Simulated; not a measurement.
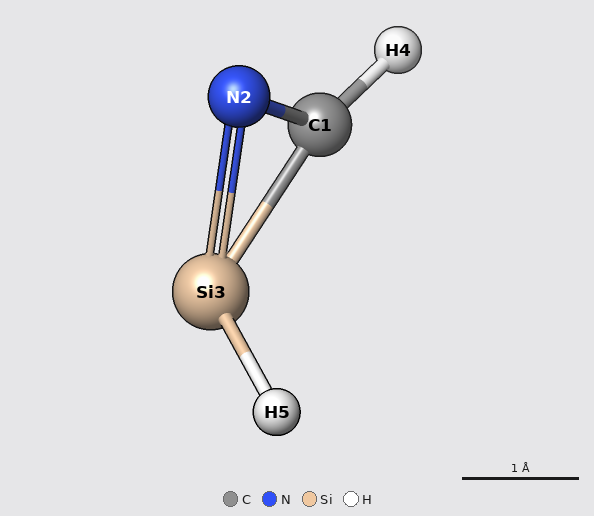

The view is orthographic, and the bar gives the scale. The species is neutral and a spin doublet. Computed geometry: PBE0-D4/def2-TZVP optimisation. No frequency run is at hand to confirm it as a minimum.

Write Cartesian coordinates in Å in the frame of the picture: x to the right, y up, z towards the viewer, origin at the mean of the atomic positions.

```xyz
5
CH2NSi
C    0.27   0.61  -0.46
N   -0.43   0.85   0.58
Si  -0.68  -0.84  -0.01
H    0.95   1.26  -1.02
H   -0.11  -1.88   0.91
```

The PBE0-D4/def2-TZVP relaxation behind this (5 atoms in its input) took 29 s (wall time) on 2 threads of Arm Neoverse V2. The host was shared, and the program was a development build.
